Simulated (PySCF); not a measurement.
# RhF4: ligand-field states

Aim: compute the ligand-field states of RhF4.

Computed with PySCF 2.14.0 and routines of our own; the level stands in each step. Atoms count from 0.

## Step 1: The system as given

5 atoms, charge 0, states of the metal's open shell are computed; geometry from: model geometry, bond lengths from ionic radii.

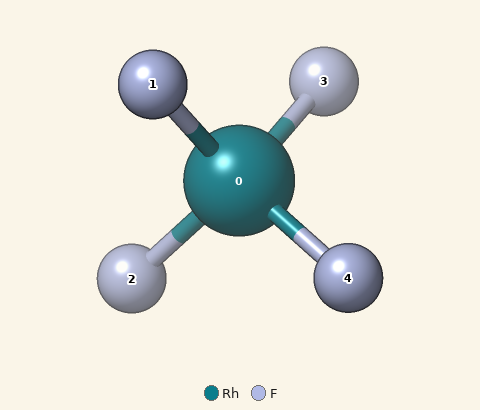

The starting geometry (rhodium blue, fluorine light blue); sticks join atoms by distance alone.

## Step 2: Ligand-field states: state-averaged CASSCF

The job: settings as JSON, then the geometry in Å.

```
{"job": {"kind": "lf", "basis": {"metal": "x2c-TZVPall", "ligand": "x2c-SVPall"}, "nevpt": true}, "charge": 0, "metal": "Rh", "open_shell": "d5"}
Rh     0.000000     0.000000     0.000000
F      1.027683     1.027683     1.027684
F     -1.027683    -1.027683     1.027684
F     -1.027683     1.027683    -1.027684
F      1.027683    -1.027683    -1.027684
```

With the program's defaults for keys left out, this is: state-averaged CASSCF of the metal d shell, SC-NEVPT2 on the averaged canonical orbitals, state-interaction spin-orbit coupling.

Launch:

```
$ OMP_NUM_THREADS=1 python lf_run.py task.json out
```

The driver reads the jobs from task.json and runs them one after another.

Standard output:

```text
basis functions 119, electrons 81, active (5e, 5o)
stage 1: DIIS on the effective Fock matrix, level shift 0.30
cycle   1  E = -5177.5242803395  dE = -5.178e+03  max|g| = 9.511e-01
cycle   2  E = -5177.3436665957  dE =  1.806e-01  max|g| = 7.155e-01
cycle   3  E = -5178.4734171506  dE = -1.130e+00  max|g| = 4.012e-01
cycle   4  E = -5178.6149239295  dE = -1.415e-01  max|g| = 2.754e-01
cycle   5  E = -5178.6625088178  dE = -4.758e-02  max|g| = 1.975e-01
cycle   6  E = -5178.6990876139  dE = -3.658e-02  max|g| = 8.040e-02
cycle   7  E = -5178.7067301664  dE = -7.643e-03  max|g| = 2.925e-02
cycle   8  E = -5178.7079465293  dE = -1.216e-03  max|g| = 1.892e-02
cycle   9  E = -5178.7083255247  dE = -3.790e-04  max|g| = 9.936e-03
cycle  10  E = -5178.7083993231  dE = -7.380e-05  max|g| = 6.474e-03
cycle  11  E = -5178.7084355084  dE = -3.619e-05  max|g| = 3.551e-03
cycle  12  E = -5178.7084447104  dE = -9.202e-06  max|g| = 2.242e-03
cycle  13  E = -5178.7084480382  dE = -3.328e-06  max|g| = 1.467e-03
cycle  14  E = -5178.7084496898  dE = -1.652e-06  max|g| = 8.710e-04
cycle  15  E = -5178.7084501751  dE = -4.853e-07  max|g| = 5.716e-04
cycle  16  E = -5178.7084504032  dE = -2.281e-07  max|g| = 3.535e-04
cycle  17  E = -5178.7084504698  dE = -6.662e-08  max|g| = 2.563e-04
cycle  18  E = -5178.7084505041  dE = -3.431e-08  max|g| = 1.869e-04
cycle  19  E = -5178.7084505223  dE = -1.820e-08  max|g| = 1.366e-04
cycle  20  E = -5178.7084505323  dE = -9.968e-09  max|g| = 9.861e-05
cycle  21  E = -5178.7084505374  dE = -5.128e-09  max|g| = 7.130e-05
cycle  22  E = -5178.7084505400  dE = -2.620e-09  max|g| = 5.190e-05
cycle  23  E = -5178.7084505414  dE = -1.372e-09  max|g| = 3.800e-05
cycle  24  E = -5178.7084505421  dE = -7.140e-10  max|g| = 2.812e-05
cycle  25  E = -5178.7084505425  dE = -3.884e-10  max|g| = 2.088e-05
cycle  26  E = -5178.7084505427  dE = -2.174e-10  max|g| = 1.539e-05
cycle  27  E = -5178.7084505428  dE = -1.255e-10  max|g| = 1.122e-05
cycle  28  E = -5178.7084505429  dE = -6.094e-11  max|g| = 8.111e-06
converged average energy = -5178.7084505429

 mult deg   label        CASSCF/cm-1   NEVPT2/cm-1
   2   3   2T2                 0.0           0.0
   6   1   6A1             -4078.0        4398.9
   4   3   4T1              3546.0        6252.5
   4   3   4T2              7206.1        9574.4
   2   1   2A2             11353.2       12883.9
   2   3   2T1             13237.0       14618.4
   2   2   2E              14616.8       15508.4
   2   3   2T2             15805.4       16089.8
   2   3   2T1             20900.2       20285.7
   4   3   4T2             17766.3       20568.9
   4   1   4A1             16918.4       21338.8
   4   2   4E              17644.2       21717.0
   2   1   2A1             21215.9       21717.4
   2   3   2T2             22797.0       22472.3
   4   2   4E              23366.5       24610.2
   2   2   2E              25417.4       25955.9
   4   3   4T1             27652.7       28281.3
   2   3   2T2             27270.7       28661.8
   2   1   2A1             27142.0       29021.9
   2   2   2E              32658.2       31747.3
   2   3   2T2             32224.7       32053.1
   4   1   4A2             30970.4       32596.4
   2   3   2T1             32773.4       33283.8
   2   3   2T1             32933.7       33660.2
   2   1   2A2             35940.8       35237.6
   2   1   2A1             40107.3       37171.0
   2   2   2E              39231.9       37407.3
   2   3   2T1             39878.9       37919.8
   4   3   4T1             38254.7       40327.4
   2   3   2T2             41337.6       40509.0
   4   3   4T2             42317.3       43931.4
   2   2   2E              48007.8       44982.2
   2   1   2A2             45633.3       46659.9
   2   3   2T1             46047.0       47858.9
   2   3   2T1             52648.3       48643.0
   2   2   2E              52915.4       48789.8
   2   3   2T2             52315.6       49129.8
   2   3   2T2             58483.2       52922.3
   2   1   2A1             58614.2       55228.9
   2   3   2T2             55262.3       55279.0
   2   3   2T1             67462.7       57337.3
   2   2   2E              76621.4       64465.1
   2   3   2T2             77042.6       69757.8

spin-orbit levels / cm-1
      0.00  x4  2T2 0.93 4T1 0.04
   1184.46  x2  2T2 0.86 4T1 0.11
   4496.04  x4  6A1 0.76 4T1 0.21
   4650.04  x2  6A1 0.79 4T1 0.14 2T2 0.06
   7035.37  x2  4T1 0.99
   7099.17  x4  4T1 0.97
   8266.61  x4  4T1 0.73 6A1 0.22
   8508.24  x2  4T1 0.73 6A1 0.19 2T2 0.06
  10384.31  x2  4T2 0.98
  10416.34  x4  4T2 0.97
  10489.09  x2  4T2 0.95 2A2 0.03
  10525.60  x4  4T2 0.96
  13748.74  x2  2A2 0.91 4T2 0.05
  14967.22  x2  2T1 0.97
  15398.60  x4  2T1 0.85 2E 0.08
  16431.69  x4  2E 0.87 2T1 0.08
  16832.85  x2  2T2 0.93 4E 0.03
  16933.77  x4  2T2 0.92
  20205.59  x2  2T1 0.68 4T2 0.26 2A1 0.04
  20502.34  x4  2T1 0.55 4T2 0.34 2T2 0.04
```

It took 12 s on 1 thread of Arm Neoverse V2, shared host; peak memory 0.31 GiB.

Warnings kept with the result: strongly covalent, metal-shell active space is small for this complex.

In short:

| quantity | value |
| --- | --- |
| spin-orbit constant ζ | 1080 cm⁻¹ |

Powder susceptibility:

```
T (K)  χT (cm³ K/mol)  μ(eff)
    2           0.053    0.65
    5           0.054    0.66
   10           0.057    0.67
   20           0.062    0.70
   30           0.067    0.73
   50           0.077    0.79
   75           0.090    0.85
  100           0.102    0.91
  150           0.128    1.01
  200           0.153    1.11
  250           0.178    1.19
  300           0.203    1.28
```

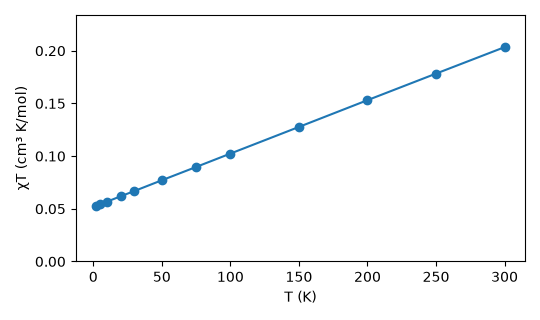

χT against temperature.

The fields below are evaluated on a grid from the run's orbitals.

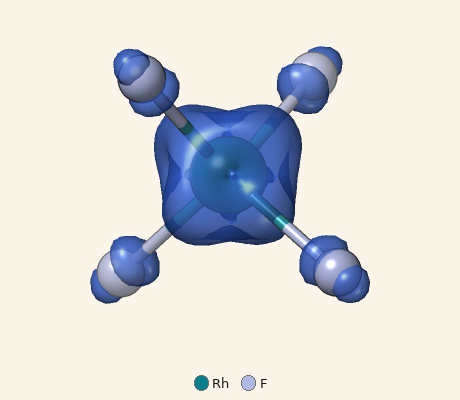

Spin density at ±0.1 e/Å³ (alpha excess blue, beta excess red).

In these pictures sticks join atoms by distance alone, so bonds to metals can be missing or extra.

## Step 3: Ligand-field states: state-averaged CASSCF (angle to the S4 axis at 45°)

The job: settings as JSON, then the geometry in Å.

```
{"job": {"kind": "lf", "basis": {"metal": "x2c-TZVPall", "ligand": "x2c-SVPall"}, "nevpt": true, "reuse": true}, "charge": 0, "metal": "Rh", "open_shell": "d5"}
Rh     0.000000     0.000000     0.000000
F      0.890000     0.890000     1.258650
F     -0.890000    -0.890000     1.258650
F     -0.890000     0.890000    -1.258650
F      0.890000    -0.890000    -1.258650
```

Method: state-averaged CASSCF of the metal d shell, SC-NEVPT2 on the averaged canonical orbitals, state-interaction spin-orbit coupling.

Standard output:

```text
basis functions 119, electrons 81, active (5e, 5o)
start from the orbitals of the previous structure
stage 1: DIIS on the effective Fock matrix, level shift 0.30
cycle   1  E = -5176.7852490639  dE = -5.177e+03  max|g| = 2.737e+00
cycle   2  E = -5178.5523817578  dE = -1.767e+00  max|g| = 5.114e-01
cycle   3  E = -5178.6730092517  dE = -1.206e-01  max|g| = 1.415e-01
cycle   4  E = -5178.6861516478  dE = -1.314e-02  max|g| = 6.386e-02
cycle   5  E = -5178.6918301458  dE = -5.678e-03  max|g| = 2.696e-02
cycle   6  E = -5178.6925893533  dE = -7.592e-04  max|g| = 1.637e-02
cycle   7  E = -5178.6928271621  dE = -2.378e-04  max|g| = 7.350e-03
cycle   8  E = -5178.6928777362  dE = -5.057e-05  max|g| = 3.048e-03
cycle   9  E = -5178.6928890487  dE = -1.131e-05  max|g| = 1.450e-03
cycle  10  E = -5178.6928915913  dE = -2.543e-06  max|g| = 7.352e-04
cycle  11  E = -5178.6928922050  dE = -6.137e-07  max|g| = 3.518e-04
cycle  12  E = -5178.6928923362  dE = -1.312e-07  max|g| = 1.413e-04
cycle  13  E = -5178.6928923690  dE = -3.280e-08  max|g| = 7.704e-05
cycle  14  E = -5178.6928923772  dE = -8.229e-09  max|g| = 4.564e-05
cycle  15  E = -5178.6928923798  dE = -2.544e-09  max|g| = 2.592e-05
cycle  16  E = -5178.6928923806  dE = -7.949e-10  max|g| = 1.724e-05
cycle  17  E = -5178.6928923808  dE = -2.537e-10  max|g| = 9.745e-06
converged average energy = -5178.6928923808

 mult deg   label        CASSCF/cm-1   NEVPT2/cm-1
   2   1   2B2                 0.0           0.0
   2   1   2B1              7659.5        8531.6
   4   2   4E               6258.3        9948.0
   2   1   2A1             11912.9       11746.5
   2   2   2E              11501.0       13625.5
   6   1   6A1              3333.3       13950.6
   4   2   4E              10218.1       14326.1
   2   2   2E              16731.8       18886.6
   4   2   4E              16233.8       19269.2
   2   2   2E              19683.3       21395.7
   4   1   4A2             17899.5       23076.2
   2   2   2E              21609.1       23453.8
   2   2   2E              24174.8       26084.7
   4   1   4B2             22353.9       29196.5
   2   2   2E              27574.8       29245.8
   4   1   4B1             22660.3       29294.4
   4   1   4A1             24274.8       30707.2
   2   1   2B1             26811.8       30820.1
   2   2   2E              31003.0       31133.6
   4   1   4B2             27453.8       31153.4
   2   1   2A2             27251.8       31265.1
   4   1   4A1             25454.8       31438.9
   2   1   2B2             28763.9       32199.1
   4   1   4B1             29210.8       32235.5
   2   2   2E              33911.3       32512.3
   2   1   2A1             31872.8       34543.7
   4   1   4A1             31164.1       34687.5
   4   1   4A2             32927.9       37343.2
   2   1   2A2             34664.5       37662.5
   2   1   2A1             32639.3       38051.9
   2   1   2B2             33641.1       38166.4
   2   1   2B1             35404.5       38828.2
   2   1   2A1             35829.6       39252.0
   2   1   2A2             37902.6       40454.7
   2   1   2A1             39427.8       40660.3
   2   1   2B1             39224.9       41163.5
   2   1   2B2             38828.8       41310.1
   4   1   4B2             38582.3       41999.0
   2   1   2B2             40928.8       43101.6
   2   2   2E              42841.6       43141.9
   4   1   4A2             40804.8       43220.1
   2   1   2B1             41931.6       44342.0
   4   1   4B1             40791.3       44623.7
   2   1   2A2             42376.8       44798.2
   2   1   2A2             44221.9       45403.0
   2   1   2B1             44999.7       46041.0
   2   1   2A1             47729.0       46608.8
   2   1   2B2             45303.7       46631.1
   2   1   2A1             44133.5       47012.5
   4   2   4E              43218.1       48972.7
   2   1   2A1             52359.8       50162.5
   2   1   2A2             47085.7       50827.1
   2   1   2B1             52267.8       51483.6
   2   2   2E              50257.7       51577.5
   4   2   4E              49166.3       52570.4
   2   1   2B2             54076.2       52571.7
   2   1   2B2             54673.4       54103.3
   2   1   2A1             57798.4       54536.8
   2   1   2A2             57694.5       55188.0
   2   1   2B1             57982.8       57271.1

spin-orbit levels / cm-1
      0.00  x2  2B2 0.95 4E 0.03
   8729.73  x2  2B1 0.85 4E 0.07 4E 0.03
   9813.21  x2  4E 0.84 6A1 0.07 2B1 0.07
  10017.95  x2  4E 0.88 6A1 0.05
  10196.46  x2  4E 0.90 6A1 0.04
  10586.41  x2  4E 0.94 2A1 0.04
  12136.94  x2  2A1 0.88 4E 0.04 2E 0.03
  12865.93  x2  2E 0.54 4E 0.32 4E 0.05
  13376.71  x2  4E 0.39 2E 0.37 6A1 0.15
  13952.06  x2  6A1 0.44 4E 0.44 2E 0.10
  14145.11  x2  6A1 0.60 4E 0.32 4E 0.07
  14484.40  x2  6A1 0.62 2E 0.35
  14554.69  x2  4E 0.63 6A1 0.25 2E 0.10
  15401.39  x2  4E 0.57 6A1 0.21 2E 0.17
  15856.43  x2  4E 0.57 2E 0.20 6A1 0.17
  16118.34  x2  4E 0.65 6A1 0.31
  18867.22  x2  2E 0.94
  19189.51  x2  4E 0.68 2E 0.25 2E 0.04
  19384.32  x2  4E 0.97
  19683.36  x2  2E 0.69 4E 0.24
  19717.43  x2  4E 0.91 2E 0.04
  20467.54  x2  4E 0.97
  21710.32  x2  2E 0.91
  21894.57  x2  2E 0.93
  23674.95  x2  4A2 0.72 2E 0.23
  23707.25  x2  4A2 0.74 2E 0.19
  24091.25  x2  2E 0.67 4A2 0.23 4E 0.04
  24247.32  x2  2E 0.74 4A2 0.19 4E 0.03
  26249.40  x2  2E 0.94
  26757.34  x2  2E 0.94
```

It took 6.8 s on 1 thread of Arm Neoverse V2, shared host; peak memory 0.31 GiB.

Warnings kept with the result: strongly covalent, metal-shell active space is small for this complex.

In short:

```
             quantity      value
spin-orbit constant ζ  1080 cm⁻¹
```

Powder susceptibility:

```csv
T (K),χT (cm³ K/mol),μ(eff)
2,0.465,1.93
20,0.467,1.93
100,0.476,1.95
300,0.498,2.00
```

## Step 4: Ligand-field states: state-averaged CASSCF (angle to the S4 axis at 50°)

The job: settings as JSON, then the geometry in Å.

```
{"job": {"kind": "lf", "basis": {"metal": "x2c-TZVPall", "ligand": "x2c-SVPall"}, "nevpt": true, "reuse": true}, "charge": 0, "metal": "Rh", "open_shell": "d5"}
Rh     0.000000     0.000000     0.000000
F      0.964182     0.964182     1.144162
F     -0.964182    -0.964182     1.144162
F     -0.964182     0.964182    -1.144162
F      0.964182    -0.964182    -1.144162
```

Method: state-averaged CASSCF of the metal d shell, SC-NEVPT2 on the averaged canonical orbitals, state-interaction spin-orbit coupling.

Standard output:

```text
basis functions 119, electrons 81, active (5e, 5o)
start from the orbitals of the previous structure
stage 1: DIIS on the effective Fock matrix, level shift 0.30
cycle   1  E = -5178.1405911017  dE = -5.178e+03  max|g| = 1.362e+00
cycle   2  E = -5178.6629263753  dE = -5.223e-01  max|g| = 2.618e-01
cycle   3  E = -5178.6993038332  dE = -3.638e-02  max|g| = 7.998e-02
cycle   4  E = -5178.7038558866  dE = -4.552e-03  max|g| = 3.018e-02
cycle   5  E = -5178.7049010775  dE = -1.045e-03  max|g| = 1.429e-02
cycle   6  E = -5178.7051014598  dE = -2.004e-04  max|g| = 6.976e-03
cycle   7  E = -5178.7051672733  dE = -6.581e-05  max|g| = 3.346e-03
cycle   8  E = -5178.7051782299  dE = -1.096e-05  max|g| = 1.820e-03
cycle   9  E = -5178.7051806208  dE = -2.391e-06  max|g| = 9.456e-04
cycle  10  E = -5178.7051811269  dE = -5.061e-07  max|g| = 4.388e-04
cycle  11  E = -5178.7051812495  dE = -1.225e-07  max|g| = 2.042e-04
cycle  12  E = -5178.7051812835  dE = -3.403e-08  max|g| = 9.365e-05
cycle  13  E = -5178.7051812897  dE = -6.181e-09  max|g| = 4.332e-05
cycle  14  E = -5178.7051812908  dE = -1.166e-09  max|g| = 1.828e-05
cycle  15  E = -5178.7051812911  dE = -2.783e-10  max|g| = 7.381e-06
converged average energy = -5178.7051812911

 mult deg   label        CASSCF/cm-1   NEVPT2/cm-1
   2   1   2B2                 0.0           0.0
   2   2   2E               6125.2        7038.4
   4   2   4E               5470.0        8594.4
   6   1   6A1               -62.8        9195.8
   4   2   4E               8686.9       11618.7
   2   1   2B1             10487.8       11643.6
   4   1   4A2             11179.4       14750.3
   2   1   2A1             16296.2       16712.5
   2   2   2E              15348.1       17164.7
   2   2   2E              18086.4       18917.8
   4   1   4B2             16334.8       20653.1
   4   2   4E              18229.6       20994.8
   2   2   2E              21873.8       22017.0
   2   1   2B1             20389.3       22543.1
   2   1   2A2             20779.0       23059.9
   2   1   2B2             22901.8       24384.7
   2   2   2E              24242.9       24459.7
   4   1   4B2             22342.3       25198.0
   4   1   4B1             20960.5       25969.4
   4   1   4A1             20920.2       26097.2
   4   1   4A1             21894.0       26621.6
   2   1   2A1             25936.6       27109.4
   4   1   4B1             26731.3       28577.6
   2   2   2E              28157.8       29665.9
   4   1   4A1             27629.0       29692.4
   2   1   2A2             29639.4       30522.0
   2   1   2A1             29273.4       32135.3
   2   2   2E              32540.4       32821.4
   2   1   2B2             29858.6       32876.9
   4   1   4A2             30799.7       32955.0
   2   1   2B1             31098.1       33148.3
   2   1   2B2             33121.7       33650.0
   2   2   2E              34572.7       33737.3
   2   1   2A1             31762.1       33754.4
   2   1   2A2             34709.5       35893.4
   2   1   2A1             36317.2       36040.1
   2   1   2B2             36734.1       36974.8
   2   1   2B1             37109.2       37345.6
   4   2   4E              35257.5       37678.1
   4   1   4B1             35691.8       38225.8
   2   1   2B1             39588.3       39728.6
   2   1   2A2             38551.1       40104.5
   2   2   2E              39355.6       41030.9
   4   1   4A2             39584.6       41694.7
   2   1   2A2             42396.2       41744.4
   2   1   2B1             42700.2       42081.8
   2   1   2A1             44511.7       42238.8
   4   1   4B2             40194.4       42517.1
   2   1   2A1             42279.7       42696.7
   2   1   2B2             43645.6       44128.4
   4   2   4E              43687.4       46455.2
   2   2   2E              46442.4       47230.9
   2   1   2A1             50107.2       47547.4
   2   2   2E              48848.2       47788.9
   2   1   2B1             48920.6       48367.1
   2   1   2A2             46752.7       49529.8
   2   2   2E              49961.1       50212.4
   2   1   2B2             53555.8       50578.0
   2   1   2A1             55106.5       50687.3
   2   1   2A2             55215.1       51681.7

spin-orbit levels / cm-1
      0.00  x2  2B2 0.94 4E 0.04
   6356.53  x2  2E 0.82 4E 0.11
   6998.23  x2  2E 0.60 4E 0.25 6A1 0.09
   7808.45  x2  4E 0.57 6A1 0.39
   8578.83  x2  4E 0.47 6A1 0.43 2E 0.09
   8680.39  x2  6A1 0.34 4E 0.31 2E 0.31
   9258.50  x2  4E 0.94 2E 0.04
  10133.66  x2  6A1 0.46 4E 0.44 4A2 0.05
  10336.16  x2  6A1 0.50 4E 0.39 4E 0.05
  10762.40  x2  6A1 0.51 4E 0.36 4E 0.11
  11508.98  x2  2B1 0.61 4E 0.32 6A1 0.04
  11765.31  x2  4E 0.98
  12093.39  x2  4E 0.92 2E 0.03
  12456.30  x2  4E 0.87 6A1 0.04 2E 0.03
  13115.73  x2  4E 0.58 2B1 0.32 6A1 0.03
  15567.53  x2  4A2 0.91 6A1 0.04
  15591.03  x2  4A2 0.91 6A1 0.03
  16998.28  x2  2A1 0.78 2E 0.17
  17304.75  x2  2E 0.79 2A1 0.15
  17689.81  x2  2E 0.94
  19198.67  x2  2E 0.89 4B2 0.05
  19236.95  x2  2E 0.90
  20666.48  x2  4E 0.40 4B2 0.37 2E 0.17
  20724.66  x2  4B2 0.38 4E 0.31 2E 0.27
  21096.03  x2  4E 0.62 4B2 0.29
  21162.72  x2  4E 0.68 4B2 0.20 2B1 0.05
  21507.61  x2  4B2 0.51 4E 0.38 2E 0.05
  22240.32  x2  4E 0.94
  22753.77  x2  2E 0.39 4E 0.24 2A2 0.22
  22918.00  x2  2B1 0.53 2E 0.19 4B2 0.11
```

It took 6.5 s on 1 thread of Arm Neoverse V2, shared host; peak memory 0.31 GiB.

Warnings kept with the result: strongly covalent, metal-shell active space is small for this complex.

In short:

```csv
quantity,value
spin-orbit constant ζ,1081 cm⁻¹
```

Powder susceptibility:

```
T (K)  χT (cm³ K/mol)  μ(eff)
    2           0.419    1.83
   20           0.421    1.83
  100           0.430    1.85
  300           0.454    1.91
```

[end of part 1 of 3]
